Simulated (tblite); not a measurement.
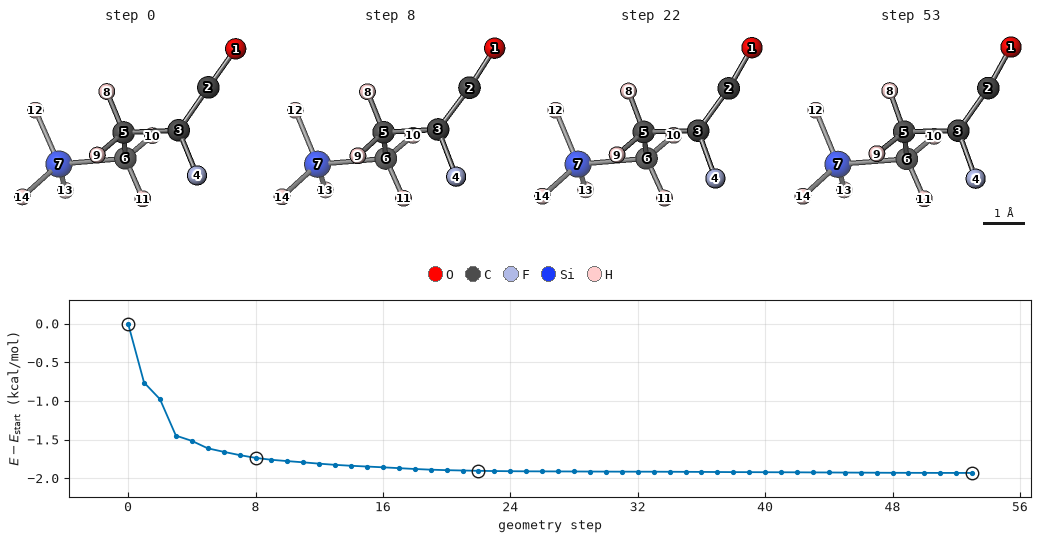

Frames of a relaxation of C$_{4}$H$_{7}$FOSi, marked on the history of the run. The picture is a ball-and-stick view, seen from a free direction.

All numbers below come from tblite, GFN2-xTB geometry optimisation, gas phase. 

Q: Describe the path.

A: The energy falls by 1.93 kcal/mol in 53 geometry steps. The largest move after the best rigid fit is that of O1, 0.13 Å. Largest moves by element: O 0.13 Å, H 0.11 Å, F 0.10 Å, C 0.04 Å, Si 0.03 Å. Among the contacts that change: C6–Si7 1.866 → 1.906 Å, C3–F4 1.336 → 1.366 Å, Si7–H13 1.486 → 1.462 Å, C5–H8 1.104 → 1.090 Å. Among the angles between lasting bonds that change: O1–C2–C3 179.2° → 173.5°, C5–C6–Si7 114.8° → 112.2°, H8–C5–H9 106.4° → 108.5°. Cost: 0.3 s on 1 thread of Arm Neoverse V1, on a shared host. From step 0 to 8: F4 moves most (0.04 Å), energy −1.74 kcal/mol. From step 8 to 22: O1 moves most (0.07 Å), energy −0.17 kcal/mol. From step 22 to 53: O1 moves most (0.07 Å), energy −0.03 kcal/mol.

```csv
step,"E − E(0), kcal/mol"
0,0.00
1,-0.76
2,-0.98
3,-1.45
4,-1.52
5,-1.61
6,-1.66
7,-1.70
8,-1.74
9,-1.76
10,-1.78
12,-1.81
15,-1.85
17,-1.87
19,-1.89
21,-1.90
24,-1.91
26,-1.91
28,-1.91
30,-1.91
33,-1.91
35,-1.92
37,-1.92
39,-1.92
42,-1.92
44,-1.92
46,-1.93
48,-1.93
51,-1.93
53,-1.93
```
